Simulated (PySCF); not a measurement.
Consider C3H9OSeSi (SMILES C[C](C)O[SiH2][SeH]) (doublet).

```xyz
15

C     0.6492   -1.0990   -0.9042
C     0.5084    0.0458    0.0403
C     1.5876    0.4029    0.9972
O    -0.3280    1.0526   -0.2797
Si   -1.9484    0.9719   -0.4404
Se   -2.4600   -0.6953    1.0201
H    -0.2713   -1.2404   -1.4716
H     0.8654   -2.0181   -0.3573
H     1.4481   -0.9253   -1.6425
H     1.2330    1.1657    1.6885
H     2.4558    0.7951    0.4623
H     1.9256   -0.4672    1.5563
H    -2.3297    2.3350   -0.1134
H    -2.3467    0.5406   -1.7767
H    -0.9934   -0.8565    1.1991
```

Geometry: GFN2-xTB.

Computed with PySCF 2.14.0, density-fitted response routines, UKS B3LYP, def2-TZVP-core on Se, pcH-1 on C H O Si, non-relativistic, mean-field spin-orbit, GIAO.

> What can the converged electron density, electron localisation function and spin density tell about the bonding?

C–C (1.49 Å): ρ at the midpoint is about 1.8 e/Å³; the ELF peaks at about 0.95 between the atoms; localised, covalent bonding.
C–H (1.09 Å): ρ is about 2 e/Å³ halfway; the ELF climbs to about 1 towards the hydrogen, as it does in any bond to H: an ordinary covalent bond to hydrogen.
The unpaired spin (1 electron) lies mostly on C2 (about 0.5), O4 (about 0.1) and Se6 (about 0.1), in electrons by Hirshfeld's partition.

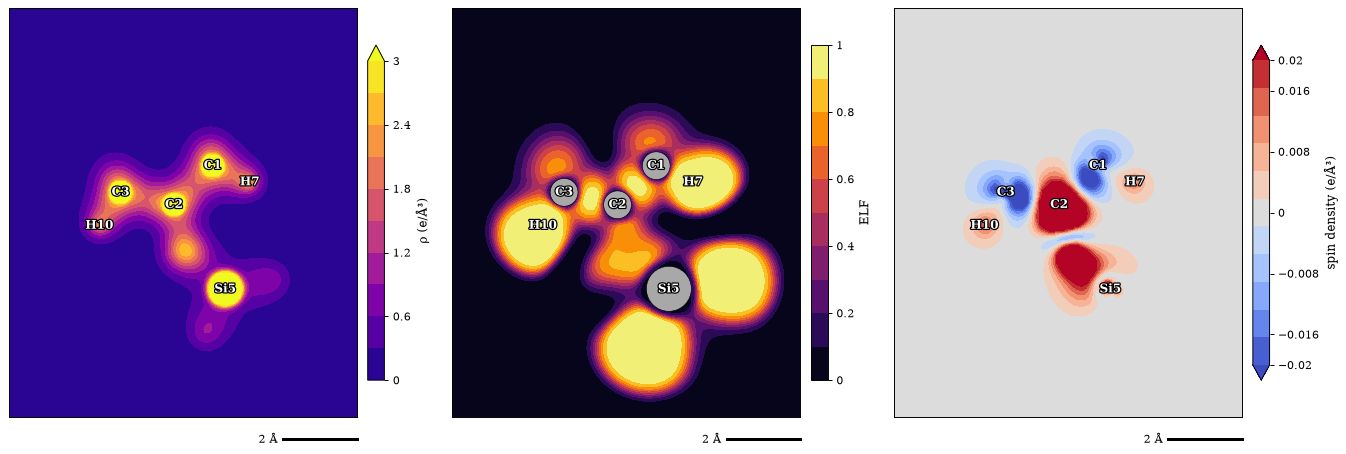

Computed electron density, electron localisation function and spin density on the plane of atoms C1, C2 and C3, in this order. Grey discs cover the atomic cores in the ELF map. 

Time and hardware: the PySCF run behind this (15 atoms in its input) took 2.7 min on one thread of Arm Neoverse V2, with a peak memory of 1.3 GiB. The host was shared with other jobs, which can slow a run.
